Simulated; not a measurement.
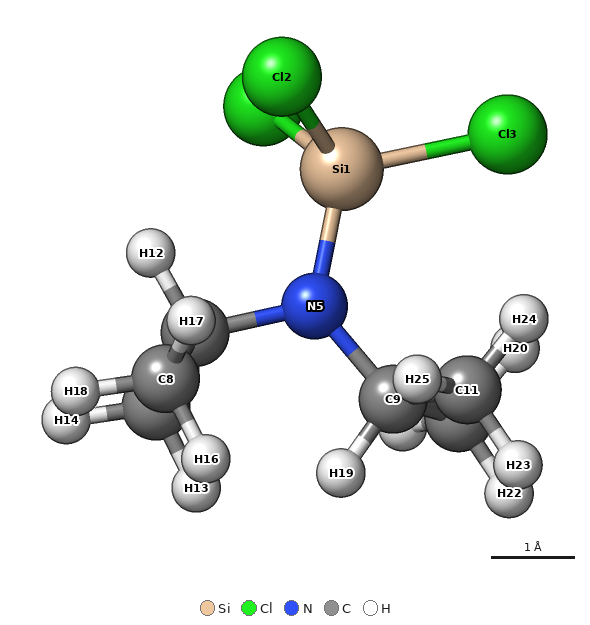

The starting structure (ball-and-stick view, seen at a tilt; atoms are numbered from 1 in the order of the input). Bond lengths as drawn: Cl–Si 2.06 to 2.07 Å, C–C 1.53 Å, C–H 1.10 to 1.11 Å, C–N 1.48 Å and N–Si 1.70 Å.

**Molecular dynamics of C6H14Cl3NSi**

System: C6H14Cl3NSi (SiCl3(NiPr2)).
Method: RKS r2SCAN, rpa/6-31G*.

The geometry comes from this level: r2SCAN-D4/def2-SVP.

**Input**
```yaml
crystal:
  periodic: [false, false, false]
  atoms:
    - {symbol: Si, position_ang: [0.795287, 1.869035, 0.889460]}
    - {symbol: Cl, position_ang: [0.598002, 1.899929, 2.949264]}
    - {symbol: Cl, position_ang: [2.791768, 2.112531, 0.455064]}
    - {symbol: Cl, position_ang: [-0.190961, 3.562949, 0.228857]}
    - {symbol: N, position_ang: [0.123220, 0.459519, 0.217052]}
    - {symbol: C, position_ang: [-1.322873, 0.285794, 0.500018]}
    - {symbol: C, position_ang: [-2.156534, 0.301757, -0.780567]}
    - {symbol: C, position_ang: [-1.589914, -0.938353, 1.375200]}
    - {symbol: C, position_ang: [0.790462, -0.604707, -0.560471]}
    - {symbol: C, position_ang: [1.307159, -0.104313, -1.909820]}
    - {symbol: C, position_ang: [1.863878, -1.334739, 0.247876]}
    - {symbol: H, position_ang: [-1.629898, 1.169950, 1.090431]}
    - {symbol: H, position_ang: [-1.917477, -0.554247, -1.432082]}
    - {symbol: H, position_ang: [-3.230145, 0.245610, -0.541798]}
    - {symbol: H, position_ang: [-1.973272, 1.229122, -1.343824]}
    - {symbol: H, position_ang: [-1.320196, -1.874739, 0.860600]}
    - {symbol: H, position_ang: [-1.010634, -0.874625, 2.308665]}
    - {symbol: H, position_ang: [-2.658874, -0.999793, 1.632844]}
    - {symbol: H, position_ang: [-0.002937, -1.340794, -0.775791]}
    - {symbol: H, position_ang: [2.126653, 0.619124, -1.781692]}
    - {symbol: H, position_ang: [0.500842, 0.387769, -2.475305]}
    - {symbol: H, position_ang: [1.690014, -0.944427, -2.511484]}
    - {symbol: H, position_ang: [2.258236, -2.192175, -0.320856]}
    - {symbol: H, position_ang: [2.709373, -0.670473, 0.482403]}
    - {symbol: H, position_ang: [1.448809, -1.709705, 1.195945]}
basis:
  gaussian: {orbitals: "6-31G*"}
hamiltonian: {xc: {name: r2SCAN}}
correlation: {method: rpa}
md: {timestep: 1 fs, n_steps: 15, ensemble: nvt_langevin, temperature: 300, initial_velocities: maxwell_boltzmann, friction: 0.01, seed: 967}
scf: {omitted_lower_state_checks: [starts]}
```

Run on 2 CPU threads, shared host.

Command:
```bash
dft run in.yaml --threads 2 --pin off --events-out ev --progress --plain --max-ram 32768MiB --backend cuda --devices 0, --max-vram 18GiB
```

**The program's output**
```
Error: forces are implemented only for Hartree–Fock and Kohn–Sham states of molecules, for MP2, coupled cluster and FCI on these and for active spaces without a correction or with SC-NEVPT2: ask for no forces
```

**Outcome**

- outcome: refused by the program

The program refused the input: “forces are implemented only for Hartree–Fock and Kohn–Sham states of molecules, for MP2, coupled cluster and FCI on these and for active spaces without a correction or with SC-NEVPT2: ask for no forces”

Run time: the run behind this (25 atoms in its input) lasted 0.05 s of wall time on one NVIDIA H100 GPU, with 2 threads of AMD EPYC 7R13. The machine and GPU were shared with other jobs. The program was a development build.
